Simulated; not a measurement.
## Ga1-xAlxN: energy of mixing

What does it cost to mix the two end members?

Calculated with an electronic-structure code, PBEsol, PAW files of the set soft_1, cutoff 600 eV, Fermi–Dirac smearing 0.02 eV, k-mesh 5×5×5, no spin polarisation, no spin-orbit coupling.

Each composition is one ordered cell of the wurtzite structure with 8 sites to fill (x is the share of Al on the Ga sites), chosen so that its near-neighbour pairs are as close to random as the cell allows, with cell and atoms relaxed. The cell at x = 0.125: a = 6.3462 Å, b = 6.3462 Å, c = 5.1643 Å, α = 90.00°, β = 90.00°, γ = 120.00°.

```csv
x,formula,space group,mixing energy for each mixed site (meV)
0,GaN,P6_3mc,0.0
0.125,AlGa7N8,P3m1,4.0
0.375,Al3Ga5N8,Cm,8.8
0.5,AlGaN2,Cc,8.6
0.625,Al5Ga3N8,Cm,9.1
0.75,Al3GaN4,Cmc2_1,6.9
0.875,Al7GaN8,P3m1,4.5
1,AlN,P6_3mc,0.0
```

**Question.** Fit the trend and give the value at x = 0.25, a row left out above.

The law is y = (1 − x) y0 + x y1 − b x(1 − x). With w = x(1 − x) and δ the distance of each inner row from the straight line, b = −Σδw/Σw².

```
    x       w    δ
0.125  0.1094  4.0
0.375  0.2344  8.8
  0.5  0.2500  8.6
0.625  0.2344  9.1
 0.75  0.1875  6.9
0.875  0.1094  4.5
```

Σδw = 8.569 and Σw² = 0.2314, so b = −37 meV. At x = 0.25 the law gives 6.9 meV. The run itself gives 6.5 meV, so the estimate misses by 0.4 meV; the fitted rows themselves lie up to 0.7 meV off the law.

The interaction parameter of a regular solution is Ω = −b = 37 meV for each mixed site. It is positive, and Ω/2k_B = 215 K is the top of the miscibility gap in that model, a rough figure that leaves out vibrations, ordering and substrate strain.

One small ordered cell stands for each composition, so a random alloy may differ.

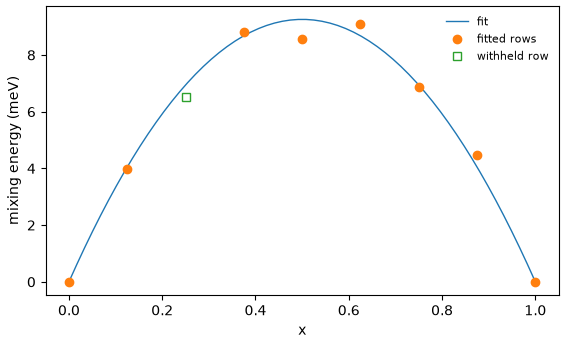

The fitted law, the rows behind it and the withheld row.

Wall times in the study that this comes from, which may hold more runs than are used here (cell relaxation and bands, PBEsol, 16 atoms, k-mesh 5×5×5, cutoff 600 eV), on shared hosts:

| formula | hardware | wall time |
| --- | --- | --- |
| GaN | 4 threads of Arm Neoverse V1 | 71 s |
| AlGa7N8 | 4 threads of Arm Neoverse V1 | 97 s |
| AlGa3N4 | 4 threads of AMD EPYC 7B13 (Zen 3) | 99 s |
| Al3Ga5N8 | 4 threads of Arm Neoverse V1 | 2.9 min |
| AlGaN2 | 4 threads of Intel Xeon Platinum 8581C at 2.10GHz (Emerald Rapids) | 67 s |
| Al5Ga3N8 | 4 threads of AMD EPYC 9B14 (Zen 4) | 69 s |
| Al3GaN4 | 4 threads of Arm Neoverse V1 | 83 s |
| Al7GaN8 | 4 threads of Arm Neoverse V2 | 44 s |
| AlN | 4 threads of Arm Neoverse V2 | 24 s |

[Logs are printed without paths, hosts, clocks, repeated set-up lines and the standing remarks that a program may print on its own settings, such as how far it seeks lower states.]
